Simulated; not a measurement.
# The potential across five layers of honeycomb SiC

Five layers of honeycomb SiC between vacuum on both sides (PBE-D3(BJ), 18 × 18 k-points in the plane). The curve is the electrostatic potential energy of an electron, averaged over planes parallel to the surface; zero is the valence edge.

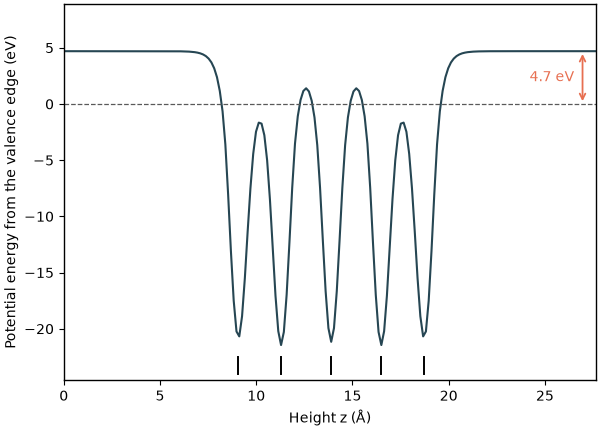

Away from the layers the potential is flat, and its height above the valence edge is the ionisation energy: 4.7 eV on both faces. The ticks at the foot mark the five atomic layers, 9.6 Å from the first to the last. Near the atoms the curve depends on how their cores are smoothed; only its flat parts count here. PBE puts the valence edge too high as a rule, so measured ionisation energies tend to be larger. Whether such a sheet can be made isn't tested here.

Values given without a source come from calculations.

Measured cost: 25 s on 2 threads of Arm Neoverse V2, shared host (SCF, bands and DOS, PBE-D3(BJ), SiC, 10 atoms, k-mesh 18×18×1, cutoff 420 eV).
